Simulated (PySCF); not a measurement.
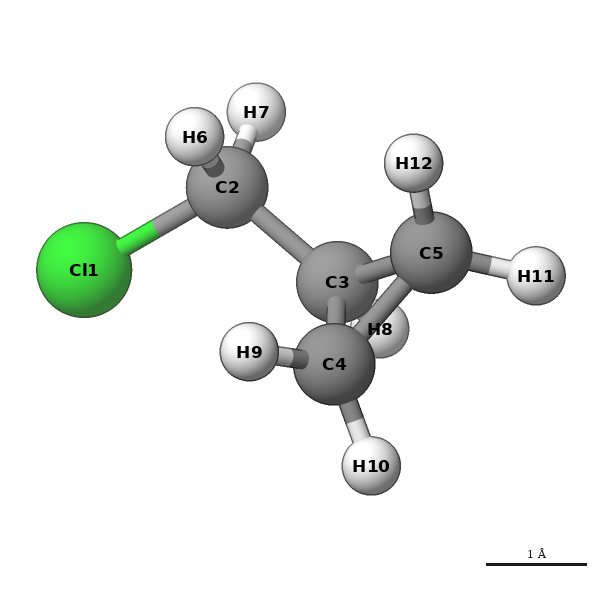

The geometry was computed by an optimisation with PBE0-D3(BJ)/def2-SVP. No frequency run is at hand to confirm it as a minimum.

Describe the coordination of atom 2.

Answer. C2 has 4 neighbours (Cl1 at 1.80, C3 at 1.50, H6 at 1.10, H7 at 1.10 Å); the arrangement is tetrahedral.

What is the dihedral angle C2–C3–C4–C5?

Answer. 108° in size, that is anticlinal.

Time and hardware: the PBE0-D3(BJ)/def2-SVP geometry optimisation behind this (12 atoms in its input) took 30 s of wall time on one thread (processor not recorded).
